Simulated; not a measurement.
**CH₅AlBrCl: geometry relaxation**

System: CH₅AlBrCl.
Method: RHF/def2-SVP.

The input holds or restrains some coordinates. It belongs to a series of runs on one base structure; here: pulled along the bonds that form and break, towards end B. Figures and captions count atoms from 1; the log counts them from 0 in places.

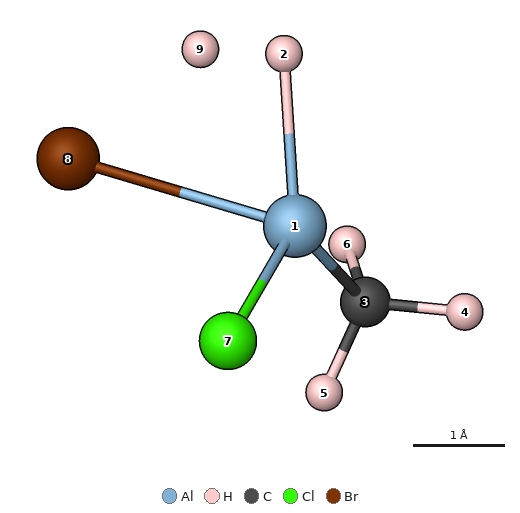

**Figure 1.** The input geometry (ball-and-stick view, seen at a tilt; atoms are numbered from 1 in the order of the input). Sticks mark near contacts. Bond lengths as drawn: Al–Br 2.71 Å, Al–C 1.97 Å, Al–Cl 2.23 Å, Al–H 1.91 Å and C–H 1.11 Å.

Input file:
```yaml
crystal:
  periodic: [false, false, false]
  atoms:
    - { symbol: Al, position_ang: [0.0, 0.0, 0.0] }
    - { symbol: H, position_ang: [0.0, 0.0, 1.91] }
    - { symbol: C, position_ang: [1.706, 0.0, -0.985] }
    - { symbol: H, position_ang: [2.0356, -1.0462, -1.1552] }
    - { symbol: H, position_ang: [1.5695, 0.508, -1.9624] }
    - { symbol: H, position_ang: [2.4756, 0.5381, -0.3932] }
    - { symbol: Cl, position_ang: [-1.9312, 0.0, -1.115] }
    - { symbol: Br, position_ang: [-0.339, 2.5493, 0.8545] }
    - { symbol: H, position_ang: [-0.127, 0.9549, 2.0002] }
basis:
  gaussian: { orbitals: def2-SVP }
hamiltonian:
  xc: hf
relax:
  f_tol: 0.15
  max_steps: 25
  restrain:
    - { distance: [0, 7], at: 2.41, k: 30.0 }
    - { distance: [8, 1], at: 0.66, k: 30.0 }
    - { distance: [0, 1], at: 2.76, k: 30.0 }
    - { distance: [8, 7], at: 2.75, k: 30.0 }
```

Machine: 2 threads of Arm Neoverse V1, 24 GiB of memory available, shared host.

Run as:
```bash
dft run input.yaml --threads 2 --pin off --max-ram 3072MiB --backend cpu --events-out ev --progress --plain --runs-dir out
```

Output:
```
The last accepted step is kept in [file] (removed where the run ends without a failure and the disk answers)
Engine: dft, aarch64-unknown-linux-gnu
Functional definition: HF
  exchange = exact_x
  correlation = 0
1111 factors; integrals over basis functions are off by at most 4.2e-4 eV
mean field evaluation 1: about -90178.3822 eV, gradient 2.6e1 eV
mean field evaluation 2: about -90178.4170 eV, gradient 2.6e1 eV
mean field evaluation 4: about -90180.6760 eV, gradient 2.3e0 eV
mean field evaluation 8: about -90180.6997 eV, gradient 1.3e-1 eV
mean field -90180.69981806 eV, -3314.0795916398 hartree, gradient 3.5e-5 eV, S^2 0.000000; 0 other end points of the search recorded, 0 dependent functions left out
the calculation of the forces begins
reference -90180.69981806 eV, -3314.0795916398 hartree; 38, 38 occupied and 69, 69 virtual orbitals, 1111 factors
relax step   1: F+E_penalty+E_count = -90180.69981806 eV  Δ(F+E_penalty+E_count) = +0.000e0 eV  max|allowed force component| = 3.089e0 eV/Å  E_restraint = 22.62083372 eV  max|allowed force component, restraints' pulls added| = 2.956e1 eV/Å  Δτ_max = 0.0000 Å  (36 SCF iters, accepted)
  distance Al 0 - Br 7 = 2.7100 Å
  distance H 8 - H 1 = 0.9675 Å
  distance Al 0 - H 1 = 1.9100 Å
  distance H 8 - Br 7 = 1.9748 Å
these checks for a lower state are left out or cut short: starts, cluster_reference, orbital_swaps, neighbouring_geometries, increment
1111 factors; integrals over basis functions are off by at most 4.0e-4 eV
mean field evaluation 16: about -90181.5902 eV, gradient 2.6e-1 eV
mean field -90181.59040623 eV, -3314.1123201513 hartree, gradient 2.6e-5 eV, S^2 0.000000; 0 other end points of the search recorded, 0 dependent functions left out
[... from here on the field's lines of each further geometry are left out, up to the last ...]
relax step   2: F+E_penalty+E_count = -90181.59040623 eV  Δ(F+E_penalty+E_count) = -8.906e-1 eV  max|allowed force component| = 3.748e0 eV/Å  E_restraint = 8.27405191 eV  max|allowed force component, restraints' pulls added| = 1.558e1 eV/Å  Δτ_max = 0.1949 Å  (37 SCF iters, accepted)
relax step   3: F+E_penalty+E_count = -90182.19526670 eV  Δ(F+E_penalty+E_count) = -6.049e-1 eV  max|allowed force component| = 3.482e0 eV/Å  E_restraint = 1.78711856 eV  max|allowed force component, restraints' pulls added| = 7.488e0 eV/Å  Δτ_max = 0.1949 Å  (31 SCF iters, accepted)
relax step   4: F+E_penalty+E_count = -90182.74911796 eV  Δ(F+E_penalty+E_count) = -5.539e-1 eV  max|allowed force component| = 3.283e0 eV/Å  E_restraint = 0.03483995 eV  max|allowed force component, restraints' pulls added| = 2.755e0 eV/Å  Δτ_max = 0.1946 Å  (30 SCF iters, accepted)
relax step   5: F+E_penalty+E_count = -90183.02061722 eV  Δ(F+E_penalty+E_count) = -2.715e-1 eV  max|allowed force component| = 2.395e0 eV/Å  E_restraint = 0.05411552 eV  max|allowed force component, restraints' pulls added| = 1.753e0 eV/Å  Δτ_max = 0.1902 Å  (30 SCF iters, accepted)
relax step   6: F+E_penalty+E_count = -90183.10277812 eV  Δ(F+E_penalty+E_count) = -8.216e-2 eV  max|allowed force component| = 1.302e0 eV/Å  E_restraint = 0.24147837 eV  max|allowed force component, restraints' pulls added| = 4.528e0 eV/Å  Δτ_max = 0.1931 Å  (32 SCF iters, rejected (line search))
relax step   7: F+E_penalty+E_count = -90183.13549065 eV  Δ(F+E_penalty+E_count) = -1.149e-1 eV  max|allowed force component| = 1.353e0 eV/Å  E_restraint = 0.07745483 eV  max|allowed force component, restraints' pulls added| = 4.394e-1 eV/Å  Δτ_max = 0.0939 Å  (30 SCF iters, accepted)
relax step   8: F+E_penalty+E_count = -90183.16339125 eV  Δ(F+E_penalty+E_count) = -2.790e-2 eV  max|allowed force component| = 1.129e0 eV/Å  E_restraint = 0.09160940 eV  max|allowed force component, restraints' pulls added| = 8.190e-1 eV/Å  Δτ_max = 0.0972 Å  (30 SCF iters, accepted)
the calculation of the forces begins
reference -90183.15626685 eV, -3314.1698644679 hartree; 38, 38 occupied and 69, 69 virtual orbitals, 1111 factors
relax step   9: F+E_penalty+E_count = -90183.15626685 eV  Δ(F+E_penalty+E_count) = +7.124e-3 eV  max|allowed force component| = 1.565e0 eV/Å  E_restraint = 0.06982012 eV  max|allowed force component, restraints' pulls added| = 8.001e-2 eV/Å  Δτ_max = 0.0754 Å  (31 SCF iters, accepted)
```

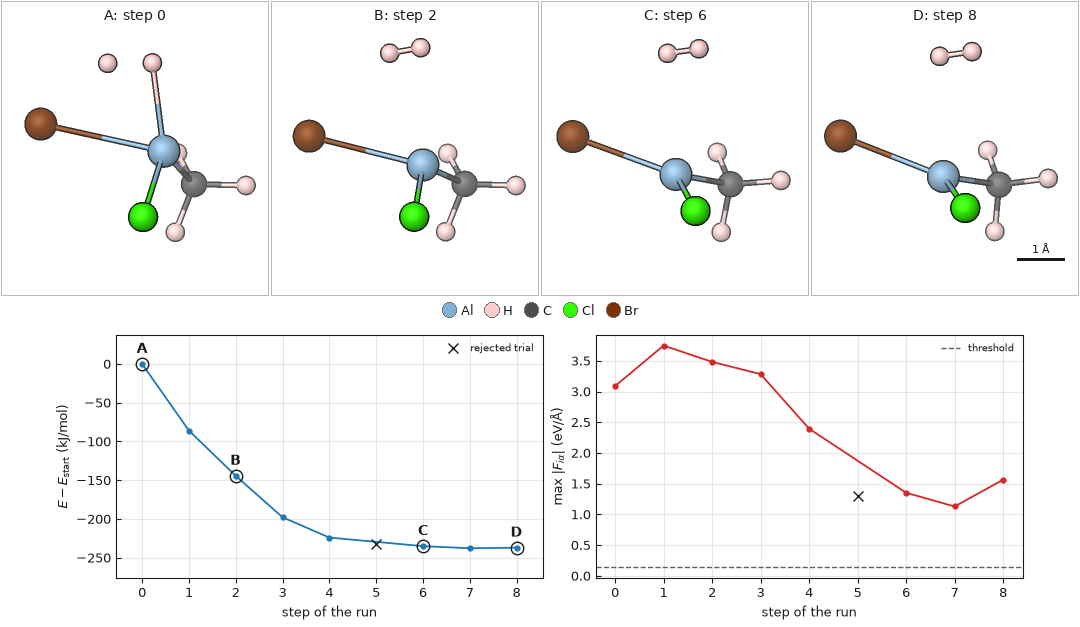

**Figure 2.** Frames of the restrained relaxation (ball-and-stick view, seen at a tilt) above the curves, on which the letters mark them (the first geometry is step 0 here and step 1 in the log).

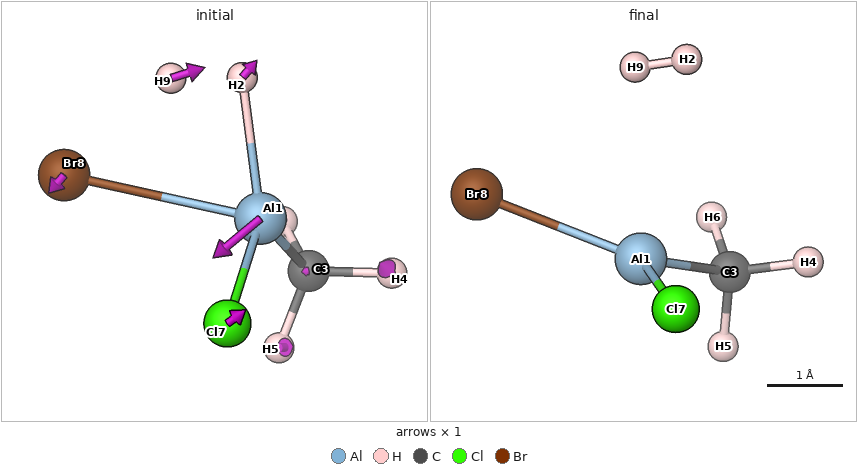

**Figure 3.** Before (left) and after (right) the restrained relaxation, at one scale (ball-and-stick view, seen at a tilt). The pink arrows give the displacements, at true length. Al1 moves most after the best rigid fit: 0.86 Å. By element the largest moves are Al 0.86 Å, H 0.49 Å, Br 0.34 Å, Cl 0.33 Å, C 0.11 Å. Distances before and after: Al1–H2 1.910 → 2.759 Å, Al1–Br8 2.710 → 2.369 Å, H2–H9 0.968 → 0.713 Å, Al1–Cl7 2.230 → 2.099 Å. New bonds form: H2–H9 (0.97 → 0.71 Å). Among the angles that change: Cl7–Al1–Br8 92.8° → 115.7°, C3–Al1–Br8 105.4° → 120.0°, C3–Al1–Cl7 120.0° → 124.1°. The energy falls by 237.0 kJ/mol in 8 geometry steps. Largest force component: 3.1 eV/Å at the start, 1.6 eV/Å at the end. The line search rejected the trial step at point 5 (counted from 0) and went back. (Atoms are counted from 1 in the order of the input.)

```
  distance Al 0 - Br 7 = 2.3690 Å
  distance H 8 - H 1 = 0.7132 Å
  distance Al 0 - H 1 = 2.7586 Å
  distance H 8 - Br 7 = 2.7618 Å
1111 factors; integrals over basis functions are off by at most 4.5e-4 eV
mean field -90183.15626685 eV, -3314.1698644679 hartree, gradient 3.3e-5 eV, S^2 0.000000; 1 other end points of the search recorded, 0 dependent functions left out
the calculation of the forces begins
reference -90183.15626685 eV, -3314.1698644679 hartree; 38, 38 occupied and 69, 69 virtual orbitals, 1111 factors
Total energy: -90183.15626685 eV, -3314.1698644679 hartree
Atom 0 at    -0.117660     0.710125    -0.472890 Å, force    -0.121684     1.106064     0.513267 eV/Å
Atom 1 at     0.096952    -0.191389     2.125444 Å, force     0.171141    -1.564929     0.065599 eV/Å
Atom 2 at     1.647049     0.080131    -0.976729 Å, force     0.000617    -0.056889     0.006112 eV/Å
Atom 3 at     1.708208    -1.010372    -0.932505 Å, force     0.012944     0.007931    -0.005898 eV/Å
Atom 4 at     1.887951     0.378692    -2.002358 Å, force    -0.040841     0.004523     0.024890 eV/Å
Atom 5 at     2.415665     0.500082    -0.324616 Å, force     0.005225    -0.003316     0.004307 eV/Å
Atom 6 at    -1.902056    -0.289238    -0.944895 Å, force     0.019280    -0.027126    -0.000902 eV/Å
Atom 7 at    -0.367249     2.809410     0.596171 Å, force     0.077671    -0.779111    -0.682723 eV/Å
Atom 8 at     0.020641     0.516658     2.086279 Å, force    -0.124354     1.312852     0.075350 eV/Å
Dipole moment:     0.410615    -0.323694    -0.086094 e Å
```

Trajectory as extended XYZ (Å, eV, eV/Å), 9 frames, from step=1 to step=9:
```
9
Properties=species:S:1:pos:R:3:forces:R:3 step=1 energy=-90180.69982
Al    0.0000    0.0000    0.0000   -1.5506   3.0887  -0.7234
H     0.0000    0.0000    1.9100   -0.2007   0.7452   0.1256
C     1.7060    0.0000   -0.9850    0.2875  -0.7861   0.5476
H     2.0356   -1.0462   -1.1552    0.1058   0.6713  -0.0938
H     1.5695    0.5080   -1.9624   -0.1168  -0.2917   0.6468
H     2.4756    0.5381   -0.3932   -0.3943  -0.3598  -0.4232
Cl   -1.9312    0.0000   -1.1150    1.3557  -0.7867   1.0895
Br   -0.3390    2.5493    0.8545    0.3171  -0.6025   0.0369
H    -0.1270    0.9549    2.0002    0.1963  -1.6783  -1.2060
9
Properties=species:S:1:pos:R:3:forces:R:3 step=2 energy=-90181.59041
Al   -0.0241    0.1185   -0.1449   -1.2745   3.7479  -0.2488
H    -0.0044    0.0230    2.0985    0.0511  -0.6398   0.2180
C     1.7137   -0.0042   -0.9871    0.3389  -0.7816   0.4042
H     2.0376   -1.0428   -1.1564    0.1210   0.4206  -0.1243
H     1.5702    0.5048   -1.9573    0.0352  -0.1969   0.3885
H     2.4731    0.5352   -0.3963   -0.2998  -0.2355  -0.3062
Cl   -1.9300   -0.0082   -1.1129    0.6074  -0.8623   0.5196
Br   -0.3424    2.5971    0.7259    0.3771  -0.9842  -0.7266
H    -0.1041    0.7806    2.0843    0.0435  -0.4682  -0.1242
9
Properties=species:S:1:pos:R:3:forces:R:3 step=3 energy=-90182.19527
Al   -0.0501    0.2678   -0.2675   -0.3890   3.1765   0.2678
H     0.0017   -0.0063    2.2372    0.4578  -3.4824   0.3820
C     1.7176   -0.0123   -0.9841   -0.0410  -0.3278   0.2105
H     2.0395   -1.0411   -1.1576    0.0477   0.1289  -0.0862
H     1.5736    0.5002   -1.9518    0.2776  -0.1787   0.1858
H     2.4695    0.5324   -0.3997   -0.1591  -0.1406  -0.1916
Cl   -1.9311   -0.0248   -1.1118   -0.1997  -0.8532  -0.0043
Br   -0.3411    2.6195    0.5989    0.4060  -1.1804  -0.6137
H    -0.0901    0.6686    2.1904   -0.4004   2.8577  -0.1505
9
Properties=species:S:1:pos:R:3:forces:R:3 step=4 energy=-90182.74912
Al   -0.0701    0.4413   -0.3532   -0.1941   1.7766   0.1214
H     0.0129   -0.0711    2.3378    0.4566  -3.2835   0.3626
C     1.7079   -0.0141   -0.9788   -0.3266   0.1153   0.0732
H     2.0273   -1.0403   -1.1528   -0.1420  -0.0241   0.0383
H     1.6025    0.4905   -1.9534    0.3581  -0.1272  -0.0073
H     2.4648    0.5267   -0.4059   -0.0180  -0.0675  -0.0604
Cl   -1.9484   -0.0815   -1.1187    0.0015  -0.5652   0.0396
Br   -0.3246    2.6517    0.5031    0.2924  -0.7710  -0.3757
H    -0.0828    0.6008    2.2757   -0.4279   2.9465  -0.1916
9
Properties=species:S:1:pos:R:3:forces:R:3 step=5 energy=-90183.02062
Al   -0.1105    0.6205   -0.4027   -0.3747   0.8978   0.1337
H     0.0568   -0.1493    2.2697    0.3652  -2.3955   0.3335
C     1.6562    0.0264   -0.9560   -0.0419   0.2463  -0.5323
H     1.8990   -1.0427   -1.0155   -0.2586   0.2640   0.0584
H     1.6985    0.4444   -1.9895    0.1398  -0.3373   0.4549
H     2.4308    0.5453   -0.3887    0.0285  -0.0589   0.0476
Cl   -1.9315   -0.2606   -1.0829    0.5078   0.2036   0.3173
Br   -0.2558    2.7913    0.5614   -0.0150  -0.9799  -0.6151
H    -0.0539    0.5288    2.1581   -0.3511   2.1597  -0.1981
9
Properties=species:S:1:pos:R:3:forces:R:3 step=6 energy=-90183.10278 accepted=F
Al   -0.1127    0.6187   -0.4513   -0.4565   1.1530   0.4162
H    -0.0674   -0.1611    2.1977    0.2944   0.9840   0.1789
C     1.6507    0.0468   -0.9796    0.2731   0.1812  -0.2303
H     1.8262   -1.0285   -1.0472   -0.0867   0.0289   0.0171
H     1.7856    0.4736   -1.9894    0.0473  -0.1843   0.1960
H     2.4214    0.5019   -0.3477   -0.0981  -0.1073  -0.0378
Cl   -1.9200   -0.3074   -1.0464    0.2913   0.0926   0.1763
Br   -0.2921    2.7605    0.5637    0.0053  -0.8456  -0.6764
H     0.0978    0.5998    2.2542   -0.2701  -1.3025  -0.0400
9
Properties=species:S:1:pos:R:3:forces:R:3 step=7 energy=-90183.13549
Al   -0.1036    0.6510   -0.4329   -0.2787   1.0464   0.3984
H    -0.0087   -0.1708    2.2059   -0.0068  -1.3528   0.0849
C     1.6535    0.0532   -0.9740    0.1174   0.1086  -0.1277
H     1.8204   -1.0259   -0.9984   -0.1007   0.0375   0.0300
H     1.7734    0.4302   -1.9997    0.0695  -0.1041   0.0517
H     2.4355    0.5259   -0.3750   -0.0167  -0.0580   0.0188
Cl   -1.9011   -0.2919   -1.0063    0.1642   0.0553   0.1263
Br   -0.2879    2.7867    0.5762    0.0150  -0.8174  -0.6343
H     0.0081    0.5456    2.1580    0.0368   1.0845   0.0519
9
Properties=species:S:1:pos:R:3:forces:R:3 step=8 energy=-90183.16339
Al   -0.1109    0.7004   -0.4569   -0.1821   0.9555   0.5487
H     0.0702   -0.1994    2.1567    0.1233  -1.1293   0.0682
C     1.6476    0.0636   -0.9618    0.0802   0.1292  -0.2060
H     1.7691   -1.0223   -0.9492   -0.0877   0.0443   0.0216
H     1.8167    0.4021   -1.9945    0.0472  -0.1020   0.1036
H     2.4294    0.5176   -0.3488   -0.0170  -0.0316   0.0211
Cl   -1.8987   -0.2920   -0.9541    0.0815   0.0489   0.0346
Br   -0.3221    2.8196    0.5794    0.0423  -0.8154  -0.6684
H    -0.0118    0.5146    2.0831   -0.0878   0.9005   0.0765
9
Properties=species:S:1:pos:R:3:forces:R:3 step=9 energy=-90183.15627
Al   -0.1177    0.7101   -0.4729   -0.1217   1.1061   0.5133
H     0.0970   -0.1914    2.1254    0.1711  -1.5649   0.0656
C     1.6470    0.0801   -0.9767    0.0006  -0.0569   0.0061
H     1.7082   -1.0104   -0.9325    0.0129   0.0079  -0.0059
H     1.8880    0.3787   -2.0024   -0.0408   0.0045   0.0249
H     2.4157    0.5001   -0.3246    0.0052  -0.0033   0.0043
Cl   -1.9021   -0.2892   -0.9449    0.0193  -0.0271  -0.0009
Br   -0.3672    2.8094    0.5962    0.0777  -0.7791  -0.6827
H     0.0206    0.5167    2.0863   -0.1244   1.3129   0.0754
```

Key numbers:

| quantity | value |
| --- | --- |
| outcome | converged under the restraints of the input |
| total energy | −90183.1563 eV |
| mean-field energy | −90183.1563 eV |
| largest force (length of the vector) at the end, held atoms and coordinates included | 1.576 eV/Å |
| wall time | 18 s (CPU time 33 s) |
| peak memory | 0.24 GiB |
